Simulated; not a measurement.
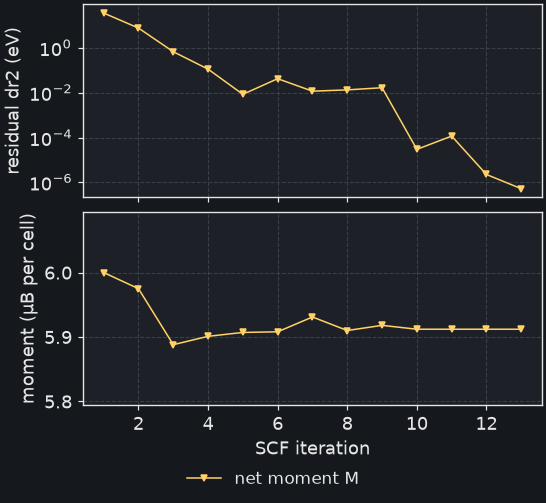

Plot: SCF iterations of a calculation: density residual dr2, magnetic moments. The run: SmF$_{2}$ (P-1, 3 atoms in the cell; strain e6 = +0.02, atoms carried along), by DFT PBE, scalar-relativistic, plane waves, PAW; cutoff 420 eV, 10×10×6 k-mesh, Gaussian smearing of 0.05 eV, collinear spins. dr2 is the charge part; the magnetisation has a residual of its own.

It was still iterating, at step 13, when the time limit ended it. The residual is still falling at the last step (down to 5 × 10⁻⁷). The residual starts near 40 and ends near 5 × 10⁻⁷ eV. The net moment goes from 6.0 to 5.9 μB per cell, though in an unconverged run this needn't be final.

Run time: the PBE single point behind this was stopped at its time limit after 58 s of wall time on 2 threads of Arm Neoverse V1. Shared host; development build.
